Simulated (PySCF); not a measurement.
**C₄H₃F₂S (SMILES FC1=C(F)SC[CH]1) (doublet): density, localisation and related maps**

```xyz
10

F     1.6288    1.5453   -0.9280
C     0.8211    0.6166   -0.4021
C     1.3126   -0.6186    0.0103
F     2.5784   -1.0240   -0.0573
S     0.0828   -1.6553    0.6572
C    -1.2010   -0.3786    0.3712
C    -0.5208    0.7958   -0.2297
H    -1.9635   -0.8094   -0.2836
H    -1.6708   -0.1517    1.3322
H    -1.0587    1.6845   -0.4928
```

Geometry: GFN2-xTB.

Method: PySCF, UKS B3LYP, pcH-1 on C F H S, non-relativistic, mean-field spin-orbit, GIAO.

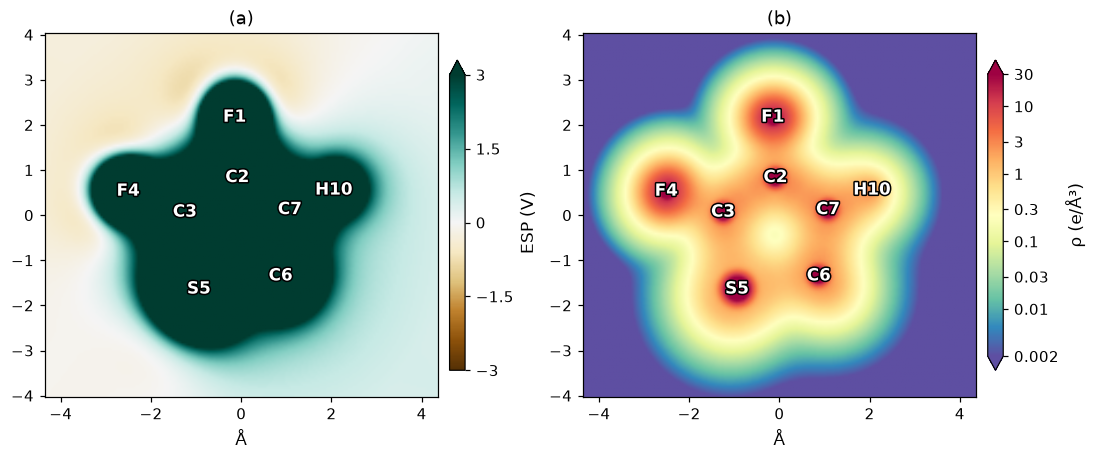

Figure 1. (a) molecular electrostatic potential; (b) electron density on the plane of atoms C6, C7 and H10.

What does the map show?

- Atoms in the plane: F, C, S and H.
- C–F (1.33 Å): ρ at the midpoint is about 2.3 e/Å³.
- C–C (1.36 Å): the density is about 2.2 e/Å³ at the midpoint.
- C–S (1.73 Å): the density is about 1.4 e/Å³ at the midpoint.
- C–H (1.07 Å): ρ at the midpoint is about 2.1 e/Å³.
- C–C (1.48 Å): ρ at the midpoint is about 1.8 e/Å³.
- In this plane, outside the dense part of the molecule, the potential is most negative (−0.8 V) near F1.

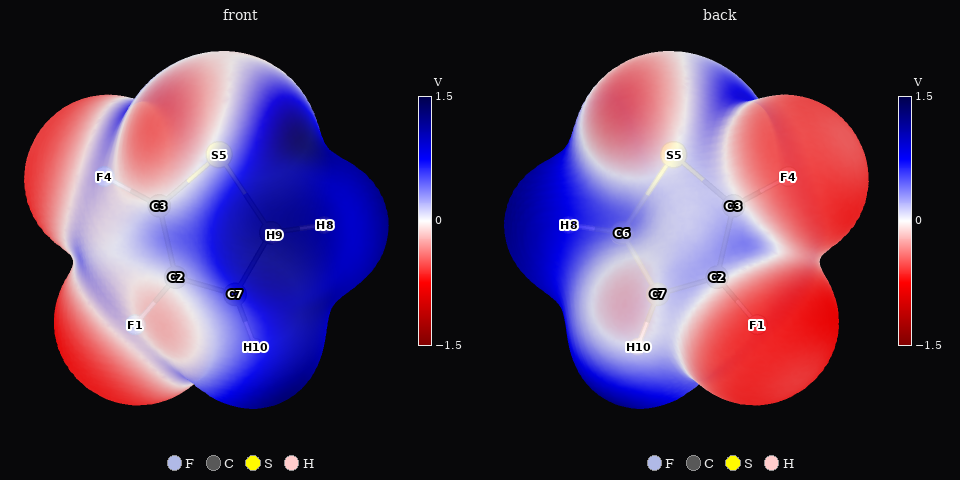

Figure 2. The electrostatic potential painted on the density surface at 0.002 e/bohr³, seen from the front and from behind; the colour scale runs from red (negative) to blue (positive).

Where is the surface potential most negative and most positive?

The most negative region (about −0.7 V) lies over F1, the most positive (about +1.3 V) over S5, C6 and H10.

Cost: the PySCF run behind this (10 atoms in its input) took 47 s of wall time on one thread of Arm Neoverse V1, with a peak memory of 0.75 GiB. The host was shared with other jobs, which can slow a run.
